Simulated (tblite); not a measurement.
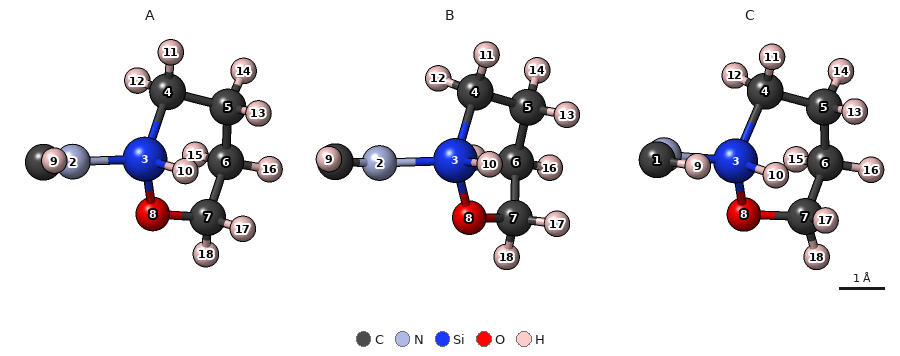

3 geometries from one relaxation of C5H10NOSi (multiplicity 2), in shuffled order. The picture is a ball-and-stick view, seen from a free direction.

Level of theory: GFN2-xTB geometry optimisation, gas phase (tblite 0.8.0). 

### Order the frames from highest to lowest energy.

C, A, B. They are steps 0, 17, 87, at +126.4 kJ/mol, +23.1 kJ/mol relative to the last. The atom that moves furthest after the best rigid fit is H9 (1.57 Å). By element the largest moves are H 1.57 Å, O 0.91 Å, C 0.80 Å, Si 0.62 Å, N 0.40 Å. Near-neighbour distances that change, for instance: Si3–O8 1.718 → 1.621 Å, C1–N2 1.299 → 1.210 Å, C5–C6 1.494 → 1.527 Å, C7–H18 1.127 → 1.095 Å. Bond angles that change, for instance: C1–N2–Si3 116.5° → 151.0°, Si3–O8–C7 103.7° → 122.5°, N2–C1–H9 115.5° → 131.6°. After 87 geometry steps the energy has fallen by 126.4 kJ/mol.

Cost: the GFN2-xTB geometry optimisation behind this (18 atoms in its input) took 0.58 s of wall time on one thread of Arm Neoverse V2, with a peak memory of 0.18 GiB. The host was shared with other jobs.
